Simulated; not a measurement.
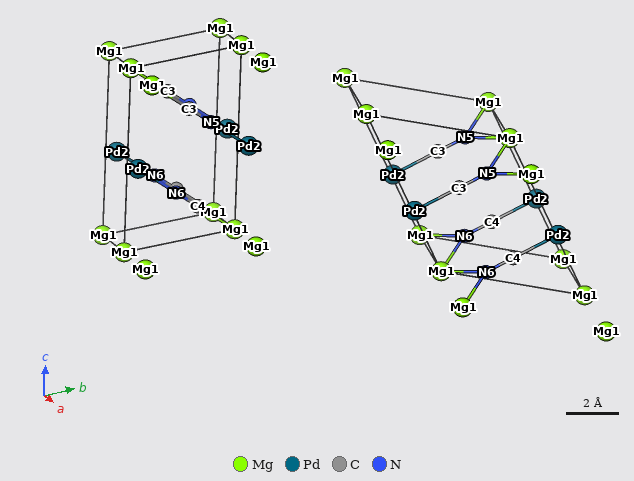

Two geometries of a crystal of MgPdC2N2 (a generated structure, set up in P-1) (coarse preliminary run), drawn at one scale. One is the start of a relaxation, the other its converged end. The picture is a ball-and-stick view of the cell of the calculation, repeated 2 × 1 × 1 with one cell outlined, seen slightly off an axis.

Theory: DFT PBE, scalar-relativistic, plane waves, PAW. (plane-wave cutoff 420 eV; k-point mesh 6 × 4 × 4; occupations gaussian; smearing width 0.1 eV; no spin polarisation; cell and atoms relaxed; force threshold 0.04 eV/Å; at most 70 steps)

Which one is relaxed?

Answer. The right one is the relaxed one. The largest moves relative to the cell, 1.18 Å, are those of N5 and N6. N6 goes along [3 −1 −2]. By element the largest moves are N 1.18 Å, C 0.97 Å. Mg and Pd stay in place. The drawn cell changes as follows: a 3.685 → 3.073 Å (−16.6 %), b 4.355 → 5.631 Å (+29.3 %), c 7.508 → 6.761 Å (−9.9 %), α 75.9° → 125.4°, β 81.1° → 113.9°, γ 76.4° → 75.9°; the volume changes by −22.8 %. Near-neighbour distances that change, for instance: Pd2–C3 3.611 → 1.940 Å, Pd2–N5 2.030 → 3.653 Å, Mg1–C3 1.980 → 3.600 Å, Mg1–N5 3.602 → 2.122 Å. New bonds form: Mg1–N5 (3.57 → 2.12 Å), Mg1–N5 (3.60 → 2.12 Å), Mg1–N6 (3.57 → 2.12 Å), Mg1–N6 (3.60 → 2.12 Å). Bonds break: Mg1–C3 (1.98 → 3.60 Å), Mg1–C4 (1.98 → 3.60 Å), Pd2–N5 (2.03 → 3.65 Å), Pd2–N6 (2.03 → 3.65 Å). The space group stays P-1 (No. 2). The energy falls by 3.228 eV per cell of the calculation in 41 accepted moves (49 points after the start). Largest force component: 1.2 eV/Å at the start, 0.0051 eV/Å at the end. Pressure: −0.05 GPa at the start and 0.05 GPa at the end. The line search rejected the trial steps at points 8, 23, 25, 35 of the run. At 4 points the geometry stayed and the basis and grid were re-selected for the new cell (energy shift of 0.133 eV per cell of the calculation at most each time).

Timing: the PBE cell relaxation behind this (6 atoms in its input) took 3.6 min (wall time) on one thread of Intel Xeon 6975P-C (Granite Rapids), with a peak memory of 0.54 GiB. Command: `dft run input.yaml --threads 1 --pin off --max-ram 2560MiB --backend cpu --events-out ev --progress --plain --runs-dir out`. The host was shared with other jobs. The program was a development build.
